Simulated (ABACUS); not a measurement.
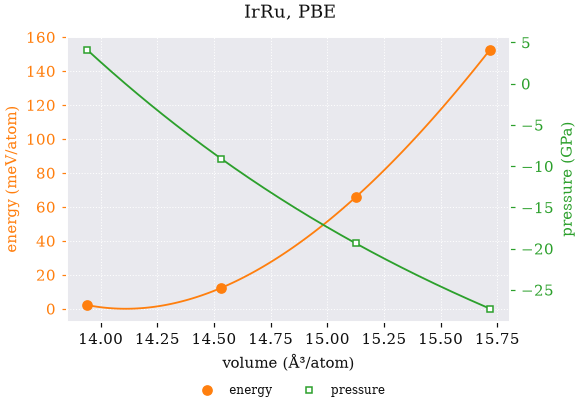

The plot gives the computed energy and pressure against volume for IrRu, space group P4/mmm (No. 123) (cell built by us, not taken from a database).

The given structure:
```cif
data_structure
_symmetry_space_group_name_H-M 'P 1'
_symmetry_Int_Tables_number 1
_cell_length_a 2.7577
_cell_length_b 2.7577
_cell_length_c 3.8997
_cell_angle_alpha 90.000
_cell_angle_beta 90.000
_cell_angle_gamma 90.000
_cell_volume 29.66
loop_
_atom_site_label
_atom_site_type_symbol
_atom_site_fract_x
_atom_site_fract_y
_atom_site_fract_z
_atom_site_occupancy
Ru1 Ru 0.00000 0.00000 0.00000 1
Ir1 Ir 0.50000 0.50000 0.50000 1
```

Method: DFT in plane waves or numerical atomic orbitals with pseudopotentials, no spin polarisation; energies at scaled volumes of the given cell, shape and fractions fixed, counted from the fit's minimum, third-order Birch-Murnaghan fit (ABACUS 3.10.1). Level: PBE.

k mesh 7×7×5; occupations Fermi–Dirac; smearing width 0.05 eV; potentials unnamed-code NC PBE; wave cutoff 1143 eV; density cutoff 4572 eV; program settings basis pw.

> What equilibrium volume and bulk modulus follow from the curve?

A third-order Birch–Murnaghan fit gives V0 = 14.11 Å³/atom, B0 = 332 GPa and B′ = 5.1.

> Read off the course of the pressure.

It falls from 4.14 GPa at volume 13.94 Å³/atom to −27.30 GPa at 15.72 Å³/atom, and changes sign near 14.12 Å³/atom.

Caveats: shape and atomic fractions are frozen while scaling, which makes layered, chain and framework solids too stiff.

The computed values:

| volume (Å³/atom) | energy (meV/atom) | pressure (GPa) |
| --- | --- | --- |
| 13.94 | 2 | 4.14 |
| 14.53 | 12 | −9.11 |
| 15.12 | 66 | −19.36 |
| 15.72 | 153 | −27.30 |

Run times: 5 timed runs behind this (PBE equation of state; inputs of 2 atoms) took 2.8 to 13 s of wall time each (median 3 s), on 4 MPI ranks of Intel Xeon 6975P-C (Granite Rapids). Launch command: `OMP_NUM_THREADS=1 mpirun -np 4 abacus > log`. The hosts were shared with other jobs, which can slow a run.
